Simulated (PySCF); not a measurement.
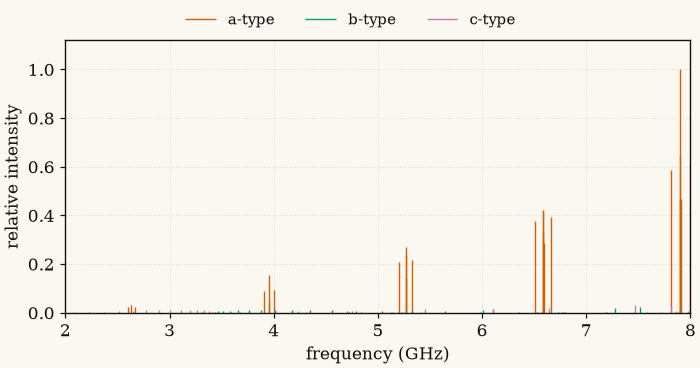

C₈H₉Cl, SMILES ClCC1=CC2(C=C1)CC2. Simulated rotational absorption lines between 2 and 8 GHz at 3 K: rigid rotor with the equilibrium constants and dipole of one optimised conformer (PBE0-D3(BJ)/def2-SVP, PySCF), commonest isotopes; no centrifugal distortion, hyperfine structure, internal rotation or nuclear-spin weights; lines within 1 MHz of each other are summed. Lines of different type are drawn apart.

### What are the rotational constants, and what kind of rotor is it?

Rotational constants A, B, C = 4.079, 0.6741, 0.6431 GHz; Ray's κ = −0.98, a near-prolate asymmetric top.

### Which dipole components drive the lines?

|μa|, |μb|, |μc| = 2.60, 0.74, 0.91 D; a-type lines carry 93 % of the intensity in this range.

Note: coarse grid, loose stop and no frequency check, small forces are noise and the end may be a saddle.

Timing: the PBE0-D3(BJ)/def2-SVP geometry optimisation behind this (18 atoms in its input) took 2 min of wall time on one thread (processor not recorded).
